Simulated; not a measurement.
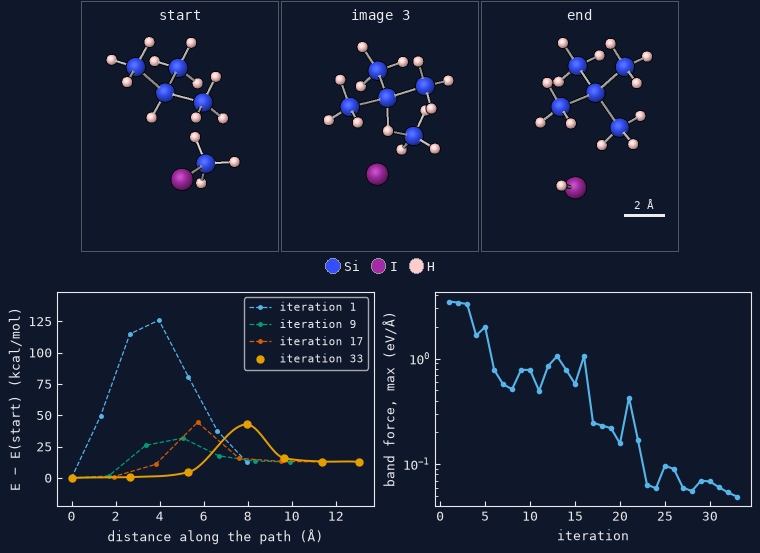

A nudged-elastic-band calculation for Si$_{5}$H$_{13}$I, made up of SiH₃I and Si$_{4}$H$_{10}$. Images are numbered from 0 (start) to 6 (end). The plot follows the band through its iterations. Style: ball-and-stick. Shown from a free direction.

These are results of RKS PBE0-D4/def2-SVP, not measurements.

Input
```yaml
crystal:
  periodic: [false, false, false]
  atoms:
    - {symbol: Si, position_ang: [1.211706, -3.169158, 1.122634]}
    - {symbol: I, position_ang: [2.790746, -2.601868, -0.648601]}
    - {symbol: H, position_ang: [1.471277, 0.497445, 0.419737]}
    - {symbol: Si, position_ang: [0.139588, 0.910397, -0.107718]}
    - {symbol: Si, position_ang: [0.329041, 3.004790, -1.128585]}
    - {symbol: Si, position_ang: [-1.388930, 1.052780, 1.655124]}
    - {symbol: Si, position_ang: [-0.643962, -0.633989, -1.678133]}
    - {symbol: H, position_ang: [0.559721, -1.921654, 1.582969]}
    - {symbol: H, position_ang: [0.209314, -4.109787, 0.573285]}
    - {symbol: H, position_ang: [1.966868, -3.798764, 2.230271]}
    - {symbol: H, position_ang: [-1.000781, 3.418549, -1.652578]}
    - {symbol: H, position_ang: [1.291348, 2.954074, -2.262103]}
    - {symbol: H, position_ang: [0.793368, 4.027284, -0.152482]}
    - {symbol: H, position_ang: [-1.567254, -0.270045, 2.313881]}
    - {symbol: H, position_ang: [-0.930388, 2.032340, 2.677003]}
    - {symbol: H, position_ang: [-2.707763, 1.497831, 1.129021]}
    - {symbol: H, position_ang: [0.268349, -0.737518, -2.846489]}
    - {symbol: H, position_ang: [-0.815631, -1.983488, -1.074211]}
    - {symbol: H, position_ang: [-1.976817, -0.169321, -2.153027]}
basis:
  gaussian: {orbitals: def2-SVP}
hamiltonian: {xc: pbe0, dispersion: d4}
neb:
  images: 5
  climbing: true
  max_iterations: 40
  initial_path: idpp
  final_atoms:
    - {symbol: Si, position_ang: [0.657055, -1.881163, 0.880675]}
    - {symbol: I, position_ang: [4.408728, -0.451997, 0.048907]}
    - {symbol: H, position_ang: [4.744164, 0.521949, -1.188591]}
    - {symbol: Si, position_ang: [-0.480347, -0.009450, 0.068691]}
    - {symbol: Si, position_ang: [0.914670, 1.660730, -0.780313]}
    - {symbol: Si, position_ang: [-1.757595, 0.899564, 1.801646]}
    - {symbol: Si, position_ang: [-1.925360, -0.700059, -1.632970]}
    - {symbol: H, position_ang: [-0.337681, -2.835263, 1.443803]}
    - {symbol: H, position_ang: [1.408605, -2.565166, -0.204254]}
    - {symbol: H, position_ang: [1.606538, -1.503778, 1.962657]}
    - {symbol: H, position_ang: [0.063725, 2.776840, -1.278330]}
    - {symbol: H, position_ang: [1.729153, 1.152012, -1.916347]}
    - {symbol: H, position_ang: [1.823284, 2.191120, 0.269861]}
    - {symbol: H, position_ang: [-2.707556, -0.117362, 2.328728]}
    - {symbol: H, position_ang: [-0.877762, 1.349739, 2.914118]}
    - {symbol: H, position_ang: [-2.535918, 2.068319, 1.309088]}
    - {symbol: H, position_ang: [-1.152479, -1.281971, -2.763680]}
    - {symbol: H, position_ang: [-2.869632, -1.730832, -1.122891]}
    - {symbol: H, position_ang: [-2.711792, 0.456671, -2.140797]}
```

Run as
```bash
dft run in.yaml --threads 4 --pin off --events-out ev --progress --plain --max-ram 41984MiB --backend cuda --devices 0, --max-vram 37GiB
```

### How did the profile develop, and is the result final?

The run is converged, with reservations. The band converged in 33 iterations. The largest component of the band force went from 3.5 to 0.049 eV/Å. The climbing image converged on the top of the path. The largest force component is 0.14 eV/Å at the start and 0.12 eV/Å at the end; unless such forces sit on atoms held in place, that end is no minimum, and the barrier measured from it can be far off. The first iteration put the highest image at 125.9 kcal/mol. The highest point, image 3, lies 42.7 kcal/mol above the start and 29.9 kcal/mol above the end; the end is at +12.8 kcal/mol relative to the start.

Limits of the set-up: the start holds two separate molecules, 2.8 Å apart at their closest, whose relative position is a soft coordinate.

Cost: the run behind this (19 atoms in its input) took 4.4 min on one NVIDIA H100 GPU, with 4 threads of AMD EPYC 7R13. The host and GPU were shared, and the program was a development build.
